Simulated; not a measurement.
## Electronic structure of GaH$_{6}$O$_{3}$P in real space

The calculation's input:

```
crystal:
  periodic: [false, false, false]
  atoms:
    - {symbol: Ga, position_ang: [0.764724, -0.577411, 0.453757]}
    - {symbol: O, position_ang: [-1.909895, -0.005472, 2.432004]}
    - {symbol: O, position_ang: [-0.623489, 0.739012, 0.306248]}
    - {symbol: O, position_ang: [-0.254163, -1.728307, 1.771637]}
    - {symbol: P, position_ang: [-1.680679, 1.080810, 1.396542]}
    - {symbol: H, position_ang: [-0.990903, -1.109767, 2.176528]}
    - {symbol: H, position_ang: [-1.303498, 2.309929, 2.001253]}
    - {symbol: H, position_ang: [-2.867083, 1.425148, 0.698365]}
    - {symbol: H, position_ang: [0.782633, -1.431325, -0.856583]}
    - {symbol: H, position_ang: [1.942430, 0.016846, 1.289895]}
    - {symbol: H, position_ang: [-0.704779, -2.485152, 1.379332]}
basis:
  gaussian:
    orbitals: def2-SVPD
hamiltonian:
  xc: pbe0
output:
  forces: true
  orbitals: {seedname: orbitals}
```

Run with:

```sh
dft run input.yaml --threads 2 --pin off --max-ram 5220MiB --events-out events.jsonl --progress --plain --runs-dir runs
```

Geometry: PBE0-D4/def2-SVP.

Computed with isolated molecule in a Gaussian basis; Kohn-Sham density functional theory, functional PBE0.

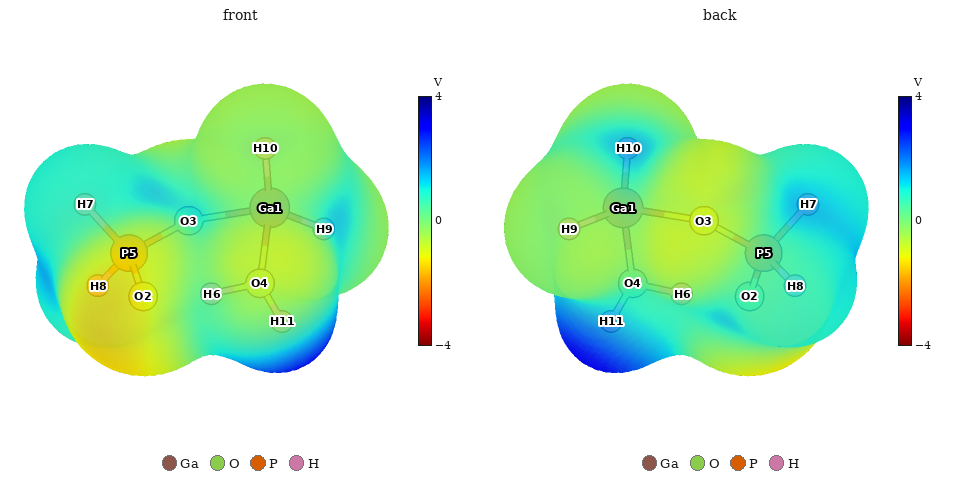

Figure 1. The electrostatic potential painted on the density surface at 0.002 e/bohr³, seen from the front and from behind; red is negative and blue positive.

Question: Which sites attract a positive test charge, and which a negative one?

Answer: A positive charge is drawn to the negative regions and a negative charge to the positive ones. The most negative region (about −1.5 V) lies over O2, the most positive (about +3.1 V) over H11. O2 is a likely acceptor of a hydrogen bond.

Question: How polar is the molecule by this calculation?

Answer: Its dipole moment is 1.36 D.

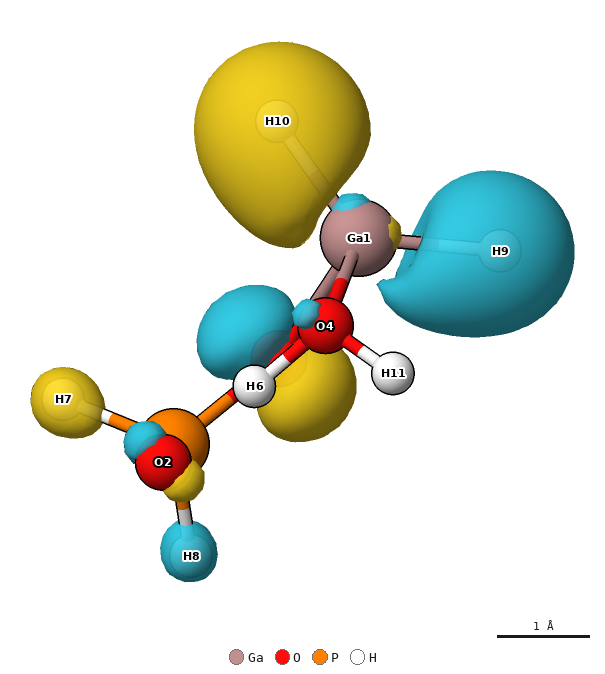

Figure 2. The HOMO at ±0.15 Å⁻³ᐟ² (yellow and cyan are the two phases), seen at an oblique angle.

Question: Describe this orbital and give its energy.

Answer: Its weight (Hirshfeld) is mainly on Ga1 (about 30 %), H10 (about 25 %), H9 (about 20 %) and O3 (about 15 %). Its energy is −8.19 eV.

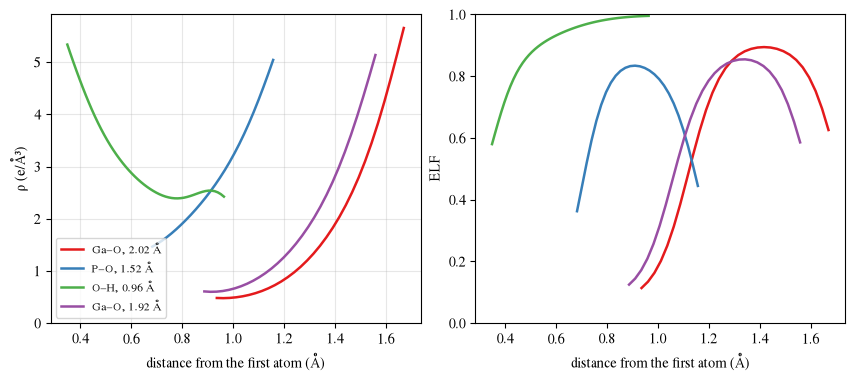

Figure 3. Electron density and electron localisation function along straight lines between neighbouring atoms. The curves leave out the atomic cores.

Question: What can be read from the curves?

Answer: Ga–O (2.02 Å): ρ at the midpoint is about 0.49 e/Å³; the ELF peaks at about 0.90 in the valence shell of O, 0.6 Å from its nucleus, and is about 0.20 at the midpoint.
P–O (1.52 Å): the density is about 1.7 e/Å³ at the midpoint; the ELF peaks at about 0.85 between the atoms, as expected for a short, strongly polar bond.
O–H (0.96 Å): the density is about 3.7 e/Å³ at the midpoint; the ELF climbs to about 1 towards the hydrogen, as it does in any bond to H: an ordinary covalent bond to hydrogen.
Ga–O (1.92 Å): ρ is about 0.62 e/Å³ halfway; the ELF peaks at about 0.85 in the valence shell of O, 0.6 Å from its nucleus, and is about 0.20 at the midpoint.

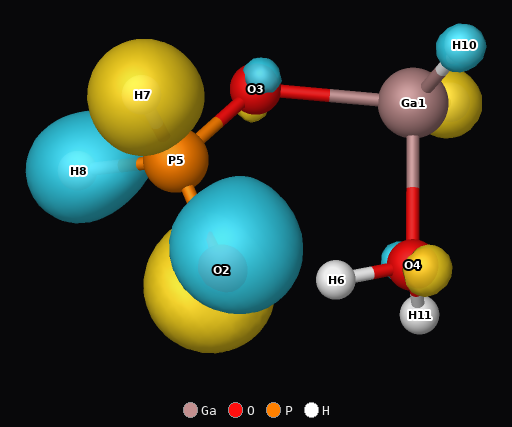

Figure 4. The HOMO−1 at ±0.15 Å⁻³ᐟ² (yellow and cyan are the two phases), seen at a tilt.

Question: Describe this orbital and give its energy.

Answer: Its weight (Hirshfeld) is mainly on O2 (about 50 %), P5 (about 15 %), H7 (about 10 %) and H8 (about 10 %). Its energy is −8.79 eV.

Time and hardware: the run behind this (11 atoms in its input) took 7.2 s of wall time on 2 threads of Arm Neoverse V2. The host was shared, and the program was a development build.
